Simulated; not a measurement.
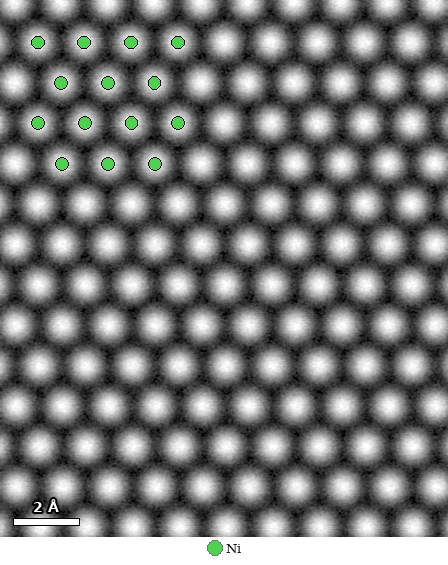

Integrated-DPC-like image of Ni (Fm-3m, No. 225) along [111]. Simulated as the projected potential of neutral atoms (B = 0.3 Å²) blurred by a 0.71 Å probe, the thin-sample limit of integrated differential phase contrast. The display is stretched by a gamma of 0.65; percentages refer to the linear signal. Shot noise and a slight drift were added. Structure used: the input geometry of a calculation.

Coloured dots in one corner mark the columns of the model.

What can be read from this image?

Answer. The columns repeat on a hexagonal net with a repeat of 1.46 Å (plane group p6mm). All columns are alike (Ni). The shortest distance between visible columns is 1.46 Å in projection. Along the beam the structure repeats every 6.19 Å (by the cell; the image doesn't show it).

Time and hardware: the run behind this (2 atoms in its input) took 3.1 min (wall time) on 4 threads (processor not recorded). The program was a development build.
